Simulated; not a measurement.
# Mo/MgO/TiC, plane by plane

A film of MgO between Mo and TiC, with empty space beyond the electrodes. The atoms were relaxed with PBE.

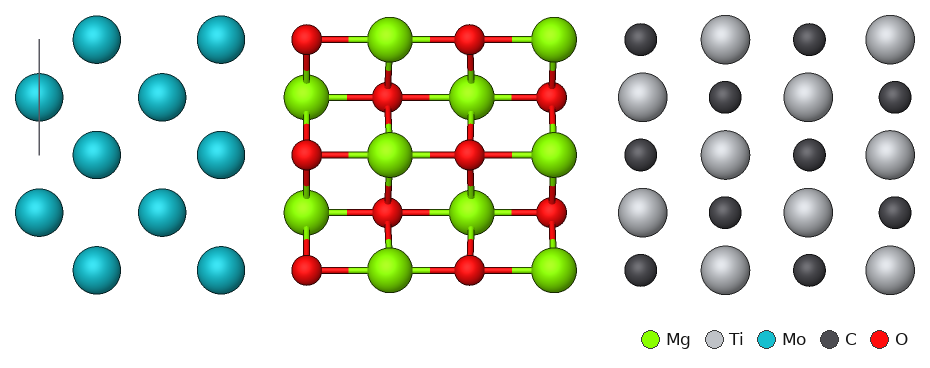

MgO has the rock-salt structure here. Left to right the picture shows four planes of Mo, four planes that hold Mg and O, and four planes of TiC. From its first to its last plane the MgO film measures 6.41 Å. Next to it the electrodes' nearest planes stand 2.23 Å away on the left and 2.32 Å on the right. To share one net in the plane, the materials are stretched (+) or compressed (−) along the interface: Mo by −4.6 % and TiC by −1.8 %.

| plane | atoms | distance to the next (Å) |
| --- | --- | --- |
| 1 | 1 Mo | 1.50 |
| 2 | 1 Mo | 1.70 |
| 3 | 1 Mo | 1.53 |
| 4 | 1 Mo | 2.23 |
| 5 | 1 O and 1 Mg | 2.14 |
| 6 | 1 O and 1 Mg | 2.14 |
| 7 | 1 O and 1 Mg | 2.14 |
| 8 | 1 O and 1 Mg | 2.32 |
| 9 | 1 C and 1 Ti | 2.18 |
| 10 | 1 C and 1 Ti | 2.18 |
| 11 | 1 C and 1 Ti | 2.18 |
| 12 | 1 C and 1 Ti |  |

The run (relaxation of atoms, PBE, MgTiMoCO, 20 atoms, k-mesh 8×8×1, cutoff 420 eV) took 58 s on 8 threads of Arm Neoverse V2, shared host.
